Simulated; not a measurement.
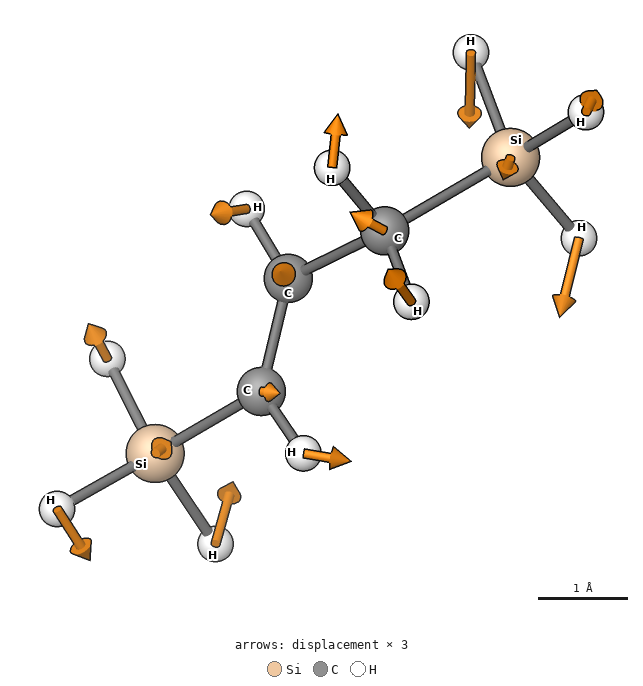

This is a relaxation of C₃H₁₀Si₂ (coarse preliminary run). The starting structure is drawn; orange arrows show the displacements, 3 times their true length. The two geometries are superimposed by the best rigid fit.

Style: ball-and-stick. Shown from a free direction.

The start comes from a force field.

Theory: RKS PBE-D4/def2-SVP.

Input
```yaml
crystal:
  periodic: [false, false, false]
  atoms:
    - {symbol: Si, position_ang: [-2.428800, -0.704100, -1.359200]}
    - {symbol: C, position_ang: [-0.739600, -0.731500, -0.792500]}
    - {symbol: C, position_ang: [-0.291300, -0.221600, 0.344200]}
    - {symbol: C, position_ang: [1.259600, -0.319900, 0.776300]}
    - {symbol: Si, position_ang: [2.080900, 1.293700, 0.985500]}
    - {symbol: H, position_ang: [-3.020200, -2.019300, -1.485400]}
    - {symbol: H, position_ang: [-3.279200, 0.118700, -0.409600]}
    - {symbol: H, position_ang: [-2.493700, 0.007500, -2.710100]}
    - {symbol: H, position_ang: [-0.072700, -1.221900, -1.443700]}
    - {symbol: H, position_ang: [-0.929400, 0.278300, 1.080100]}
    - {symbol: H, position_ang: [1.207800, -0.875700, 1.751600]}
    - {symbol: H, position_ang: [1.768600, -0.926900, 0.076100]}
    - {symbol: H, position_ang: [3.419700, 1.085700, 1.455200]}
    - {symbol: H, position_ang: [1.357700, 2.148600, 2.034700]}
    - {symbol: H, position_ang: [2.138800, 2.037400, -0.273800]}
basis:
  gaussian: {orbitals: def2-SVP}
hamiltonian: {xc: pbe, dispersion: d4}
relax: {f_tol: 0.03, max_steps: 200}
```

Run as
```bash
dft run in.yaml --threads 4 --pin off --events-out ev --progress --plain --max-ram 10444MiB
```

Which element moves most?

Hydrogen: up to 0.39 Å, against 0.18 Å for carbon.

What happened in the run?

H14 moves most after the best rigid fit: 0.39 Å. By element the largest moves are H 0.39 Å, C 0.18 Å, Si 0.13 Å. Some distances before and after: C3–C4 1.613 → 1.497 Å, Si1–C2 1.782 → 1.871 Å, C4–Si5 1.823 → 1.912 Å, Si5–H13 1.434 → 1.507 Å. Among the angles between lasting bonds that change: C3–C4–H11 102.6° → 111.3°, C2–C3–H10 123.7° → 118.7°, Si1–C2–H9 114.3° → 118.7°. After 10 accepted moves (11 points after the start) the energy has fallen by 13.7 kcal/mol. The largest force component goes from 4 to 0.021 eV/Å. The line search rejected the trial step at point 4 of the run, counted from 0. Cost: 20 s on 4 threads of Arm Neoverse V1, with other jobs on the host.
